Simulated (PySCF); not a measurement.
# C2H8O4Si: excited-state calculation

- system: C2H8O4Si, SMILES CCO[Si](O)(O)O
- method: TDA PBE0/def2-SVPD, vertical, gas phase, core orbitals frozen in the response (PySCF 2.14.0)

The geometry comes from this level: GFN2-xTB. It belongs to a series of runs on one base structure; here: PBE0/def2-SVPD; 6 states, TDA; guess atom.

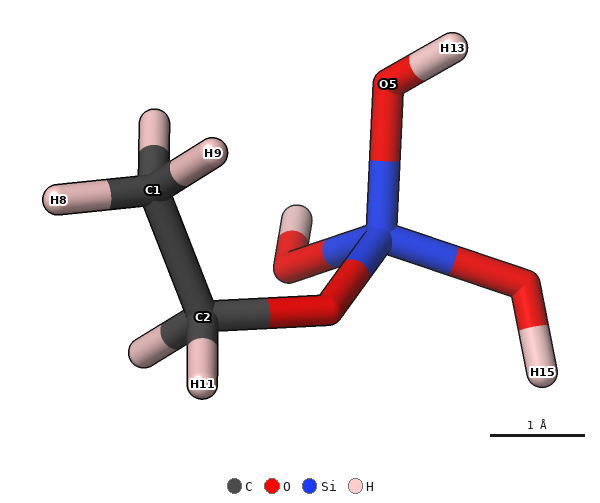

Figure 1. The structure as given in the input (stick view, seen at a tilt; atoms are numbered from 1 in the order of the input). Bond lengths as drawn: C–C 1.52 Å, C–H 1.09 Å, C–O 1.41 Å, H–O 0.95 Å and O–Si 1.62 to 1.63 Å.

The input
```
{"job": {"kind": "uv", "xc": "PBE0", "basis": "def2-SVPD", "nstates": 6, "ntriplets": 0, "tda": true, "scf": {"guess": "atom"}}, "charge": 0, "multiplicity": 1}
C      1.816466    -0.724371     0.551106
C      1.338687    -0.080005    -0.741215
O      0.258862     0.795538    -0.536552
Si    -1.238850     0.419570    -0.047590
O     -1.421850     0.020737     1.519921
O     -1.728367    -0.871364    -0.905902
O     -2.112995     1.771913    -0.275760
H      2.672884    -1.362962     0.352968
H      2.101088     0.041995     1.267445
H      1.014475    -1.319305     0.978778
H      2.137007     0.523369    -1.185790
H      1.039329    -0.855917    -1.453455
H     -1.376253     0.715581     2.170440
H     -2.518028    -1.331277    -0.635113
H     -1.986869     2.264488    -1.081194
```

The first line tells a small driver script what to run in PySCF; the rest is the geometry in Å.

Run as:
```bash
OMP_NUM_THREADS=1 python <driver script> task.json out
```

Output
```
final grid: 122152 points
cycle   1  E = -670.1754674064  dE =  1.947e+00  |g| = 1.691e+00  |ddm| = 6.221e+00
cycle   2  E = -669.6766654343  dE =  4.988e-01  |g| = 2.302e+00  |ddm| = 4.807e+00
cycle   3  E = -670.7225271445  dE = -1.046e+00  |g| = 1.436e-01  |ddm| = 3.064e+00
cycle   4  E = -670.7257356912  dE = -3.209e-03  |g| = 7.169e-02  |ddm| = 2.545e-01
cycle   5  E = -670.7269431355  dE = -1.207e-03  |g| = 1.362e-02  |ddm| = 9.191e-02
cycle   6  E = -670.7269713273  dE = -2.819e-05  |g| = 5.417e-03  |ddm| = 2.005e-02
cycle   7  E = -670.7269769304  dE = -5.603e-06  |g| = 8.196e-04  |ddm| = 6.374e-03
cycle   8  E = -670.7269770597  dE = -1.293e-07  |g| = 2.170e-04  |ddm| = 1.360e-03
cycle   9  E = -670.7269770694  dE = -9.734e-09  |g| = 7.818e-05  |ddm| = 3.766e-04
cycle  10  E = -670.7269770706  dE = -1.194e-09  |g| = 1.944e-05  |ddm| = 1.009e-04
cycle  11  E = -670.7269770707  dE = -5.821e-11  |g| = 9.133e-06  |ddm| = 3.483e-05
converged SCF energy = -670.7269770707

Static polarisability (au): isotropic 61.937, principal 57.716 59.928 68.168

Singlet excitations
state   eV       nm        f      main configurations
  1   7.2586    170.8   0.00467   H->L 0.98
  2   7.6205    162.7   0.00434   H-1->L 0.91
  3   7.9410    156.1   0.02317   H-2->L 0.89
  4   8.3507    148.5   0.03908   H->L+2 0.31, H->L+1 0.30, H->L+3 0.19
  5   8.3788    148.0   0.00527   H->L+1 0.50, H->L+2 0.43
  6   8.5131    145.6   0.02616   H->L+3 0.66, H->L+2 0.16
```

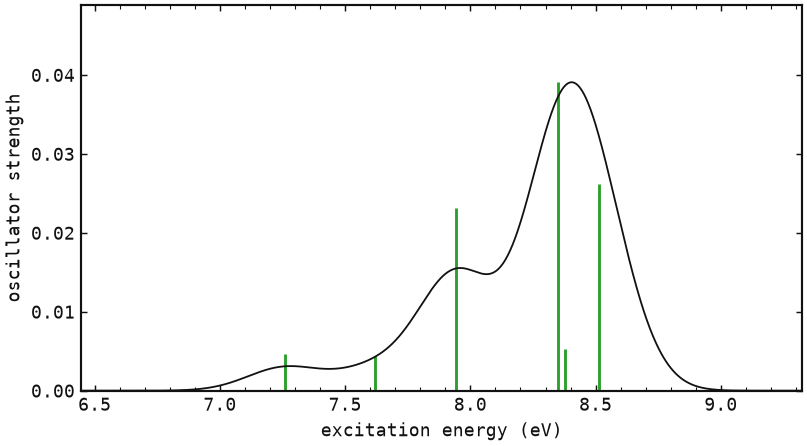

Figure 2. Computed excitations as sticks (degenerate states added up, dark ones marked on the axis), with a Gaussian envelope of 0.35 eV full width at half maximum, scaled to the tallest. Of the 6 states the lowest lies at 7.26 eV (f = 0.005); the strongest line is at 8.35 eV, or 148 nm (f = 0.039).

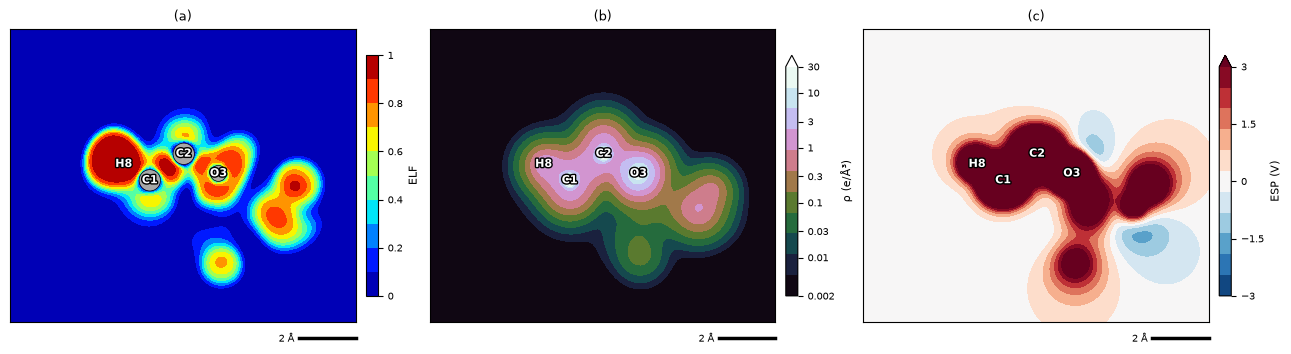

Figure 3. (a) ELF; (b) electron density; (c) electrostatic potential on the plane of atoms C1, C2 and O3. Grey discs, where drawn, cover atomic cores. C–O (1.41 Å): ρ at the midpoint is about 2 e/Å³, with its minimum of 1.7 e/Å³ about 0.5 Å from C; the ELF peaks at about 0.90 between the atoms (a shared but strongly polarised pair). C–C (1.52 Å): ρ at the midpoint is about 1.7 e/Å³; the ELF peaks at about 0.95 between the atoms, which marks a shared electron pair.

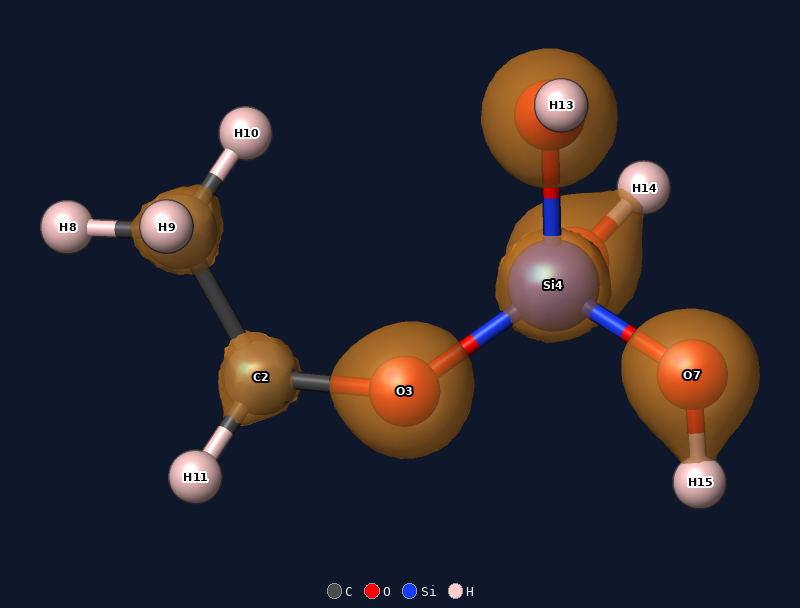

Figure 4. Isosurface of the total electron density at 2 e/Å³ (orange), seen at a tilt. At this value the surface falls into twelve separate pieces. It is pinched off along the C–O (1.41 Å), C–C (1.52 Å) and Si–O (1.62 Å) contacts. On the grid the lowest density along these lines, outside the cores, is 1.7 e/Å³ (C–O, 1.41 Å), 1.7 e/Å³ (C–C, 1.52 Å), 1 e/Å³ (Si–O, 1.62 Å) and 2.4 e/Å³ (O–H, 0.95 Å).

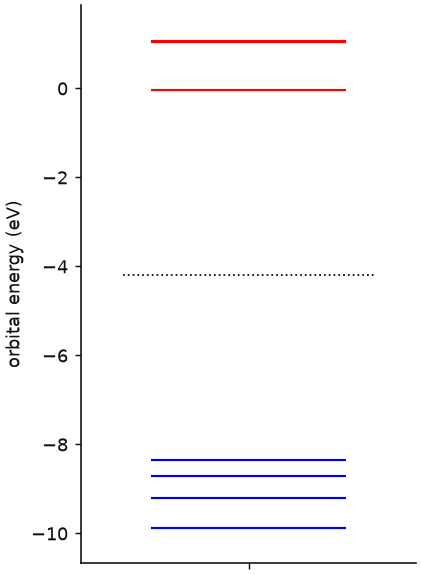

Figure 5. Orbital energies near the frontier; the dotted line parts filled from empty levels, and levels within 0.02 eV of each other stand side by side. Highest filled −8.35 eV, lowest empty −0.03 eV, 8.32 eV apart.

Summary

| quantity | value |
| --- | --- |
| outcome | converged |
| total energy | −670.726977 hartree |
| HOMO | −8.35 eV |
| LUMO | −0.03 eV |
| dipole moment | 0.40 D |
| mean polarisability | 61.94 a.u. |
| lowest excitation | 7.26 eV |
| hardware | 1 CPU thread, shared host |
| wall time | 56 s |
| peak memory | 0.85 GiB |

Remarks

Settings chosen away from the usual ones: PBE0/def2-SVPD; 6 states, TDA; guess atom.

Hardware: one thread of Arm Neoverse N1. The machine was shared with other jobs.
